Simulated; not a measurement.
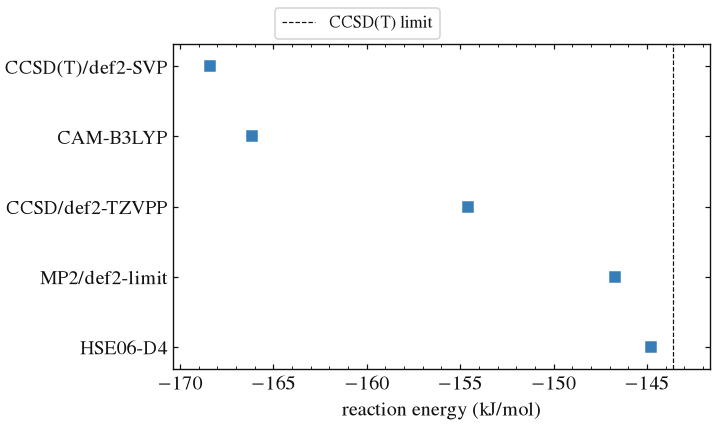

Electronic reaction energy of CH₅AlBF (FC[BH][AlH2]) + HF (F) → CH₃BF₂ (FBCF) + AlH₃ ([AlH3]) (SMILES in brackets) at several levels (functionals in def2-TZVPP unless a basis is named), isolated molecules at PBE0-D4 triple-zeta geometries, minima by their frequencies, no zero-point or thermal terms. The line is frozen-core CCSD(T) at the basis limit (MP2 extrapolated from triple and quadruple zeta, plus CCSD(T) less MP2 in a smaller set). No dispersion term is added to CAM-B3LYP. The distance of CCSD(T)/def2-SVP and CCSD/def2-TZVPP to the limit includes basis error. The limit lies 6.2 kJ/mol from CCSD(T)/def2-TZVPP, so the line itself is uncertain by a part of that.

### Which level comes closest to the line (CCSD(T) limit), and which misses most?

Closest HSE06-D4 (−144.8 kJ/mol), against −143.6 kJ/mol; farthest CCSD(T)/def2-SVP (−168.4 kJ/mol).

### Give the values.

| level | kJ/mol | less CCSD(T) limit |
| --- | --- | --- |
| CCSD(T)/def2-SVP | −168.4 | −24.8 |
| CAM-B3LYP | −166.2 | −22.6 |
| CCSD/def2-TZVPP | −154.6 | −11.0 |
| MP2/def2-limit | −146.7 | −3.1 |
| HSE06-D4 | −144.8 | −1.2 |
| CCSD(T) limit | −143.6 | 0.0 |

Known limits of this run: one conformer of each flexible molecule.
